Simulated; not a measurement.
**Mo: single-point calculation**

Mo (Fd-3m, 2 atoms in the cell), set up with DFT, PBE, all-electron datasets made for the crystal.

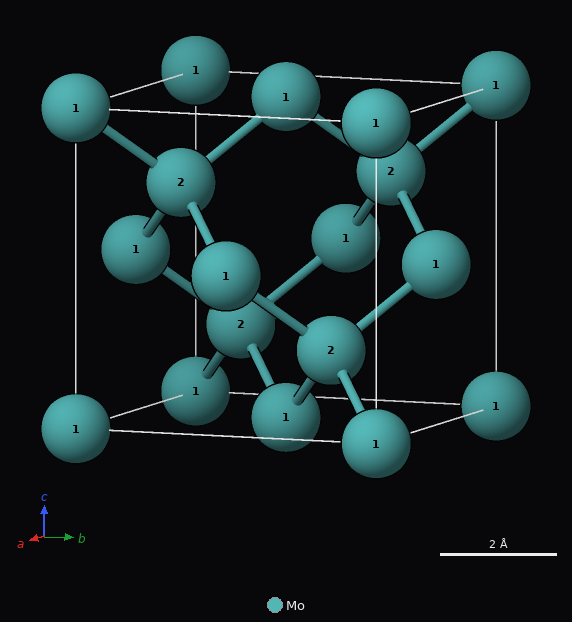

*The input geometry (ball-and-stick view of the cell 4 times as large as that of the calculation, set on its symmetry axes, seen slightly off an axis; atoms are numbered from 1 in the order of the input). An atom can appear more than once, as a periodic image.*

Near neighbours in the periodic cell (some may lie outside the picture): Mo has 4 Mo at 2.42 Å.

What the run reported

- outcome: refused by the program
- space group (tolerance 0.01 Å): Fd-3m (227)
- hardware: 1 thread of Arm Neoverse V2, 24 GiB of memory available, shared host

Diagnosis

The input was spoiled on purpose: too few bands (`scf.n_extra_bands` and `scf.occupations`). Smearing needs empty bands above the Fermi level. The program refused the input: “inconsistent input (scf.n_extra_bands, scf.occupations.method): n_bands = 14 leaves no empty band above the 14 bands per channel that the deck's 28 electrons occupy, and the occupations search for the Fermi level (a smearing at a finite width, or tetrahedra): a level found among occupied bands alone can fill a metal as an insulator …”

Input
```yaml
crystal:
  lattice:
    - [0.0, 2.795873118, 2.795873118]
    - [2.795873118, 0.0, 2.795873118]
    - [2.795873118, 2.795873118, 0.0]
  atoms:
    - { symbol: Mo, position: [0.0, 0.0, 0.0] }
    - { symbol: Mo, position: [0.25, 0.25, 0.25] }
kpoints:
  mp_grid: { grid: [11, 11, 11] }
scf:
  occupations: { method: fermi_dirac, width: 0.3 }
  n_extra_bands: 0
  max_iter: 60
hamiltonian:
  xc: pbe
  pseudopotentials: { kind: all_electron, datasets: crystal }
output:
  forces: true
  stress: true
  eigenvalues: true
  efg: { contact_densities: true }
```

Command:
```bash
dft run input.yaml --threads 1 --pin off --max-ram 2048MiB --backend cpu --events-out ev --progress --plain --runs-dir out
```

Output
```
Error: inconsistent input (scf.n_extra_bands, scf.occupations.method): n_bands = 14 leaves no empty band above the 14 bands per channel that the deck's 28 electrons occupy, and the occupations search for the Fermi level (a smearing at a finite width, or tetrahedra): a level found among occupied bands alone can fill a metal as an insulator; raise scf.n_extra_bands until at least 15 bands are solved (omitted, it auto-derives to 21) (see scf.n_extra_bands in the input reference)
```

The run behind this (2 atoms in its input) lasted 0.19 s of wall time on one thread of Arm Neoverse V2. The machine was shared, so the time is rough. The program was a development build.
